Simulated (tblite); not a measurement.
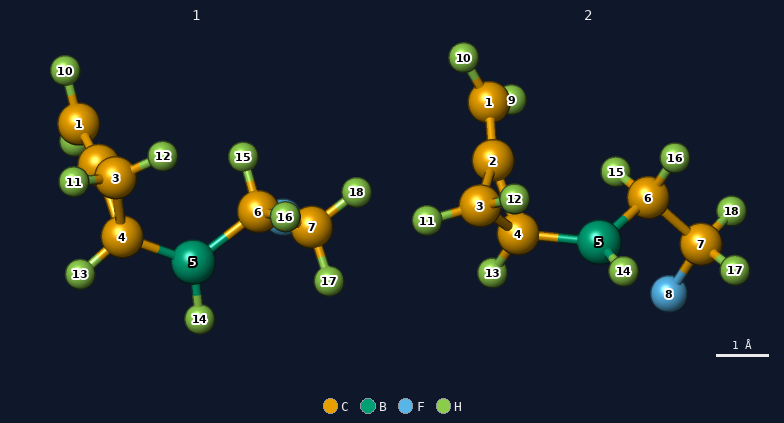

Two geometries of C₆H₁₀BF, drawn at one scale. One is the start of a relaxation, the other its converged end. The picture is a ball-and-stick view, seen from a free direction.

Level of theory: GFN2-xTB geometry optimisation, gas phase (tblite 0.8.0). 

Question: Which geometry has the lower energy?

Answer: Structure 1 is the relaxed one. The largest move after the best rigid fit is that of H14, 2.03 Å. By element the largest moves are H 2.03 Å, F 1.52 Å, C 0.76 Å, B 0.61 Å. Among the contacts that change: C2–C3 1.496 → 1.447 Å, C4–H13 1.127 → 1.087 Å, C3–H12 1.116 → 1.081 Å, C4–B5 1.572 → 1.539 Å. Among the angles between lasting bonds that change: C2–C4–H13 119.9° → 113.6°, C4–C3–H11 122.5° → 117.1°, C6–C7–H18 107.1° → 112.2°. Among other motions, torsion angles change about C4–B5 by about 95°, B5–C6 by about 25°. The energy falls by 51.5 kJ/mol in 243 geometry steps. Cost: 1.6 s on 1 thread of Arm Neoverse V1 (shared host).
